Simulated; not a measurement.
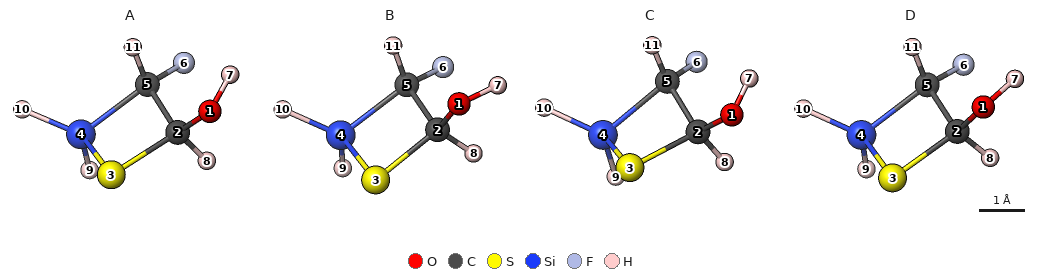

4 geometries from one relaxation of C2H5FOSSi, in shuffled order. A ball-and-stick model, seen at a tilt.

The run was meant to prepare an end point of a later path (torsion) calculation, from a guessed geometry; whether the relaxed structure still is that end point isn't judged here.

These are results of an electronic-structure code, RKS PBE0/STO-3G, not measurements. Settings: no spin polarisation; force threshold 0.015 eV/Å; at most 40 steps.

> Order the frames from highest to lowest energy.

C, A, D, B. They are steps 0, 2, 4, 10, at +0.930 eV, +0.087 eV, +0.059 eV relative to the last. O1 moves most after the best rigid fit: 0.40 Å. By element the largest moves are O 0.40 Å, H 0.36 Å, S 0.33 Å, F 0.21 Å, C 0.15 Å, Si 0.05 Å. Near-neighbour distances that change, for instance: Si4–H9 1.536 → 1.448 Å, S3–Si4 2.037 → 2.124 Å, O1–H7 0.948 → 1.021 Å, C5–H11 1.063 → 1.115 Å. Among the angles between lasting bonds that change: C2–C5–H11 114.8° → 106.7°, Si4–C5–F6 113.5° → 121.3°, C5–C2–H8 115.6° → 108.2°. Among other motions, torsion angles change about O1–C2 by about 50°. The energy falls by 0.930 eV in 9 accepted moves (10 points after the start). Largest force component: 4.5 eV/Å at the start, 0.014 eV/Å at the end. The line search rejected the trial step at point 9 of the run, counted from 0.

Limits of the set-up: STO-3G is a minimal basis, so the numbers are rough.

The PBE0/STO-3G relaxation behind this (11 atoms in its input) needed 61 s of wall time on one thread of AMD EPYC 7R43 (Zen 3), with a peak memory of 0.19 GiB. Launch command: `dft run input.yaml --threads 1 --pin off --max-ram 2048MiB --backend cpu --events-out ev --progress --plain --runs-dir out`. The host was shared, and the program was a development build.
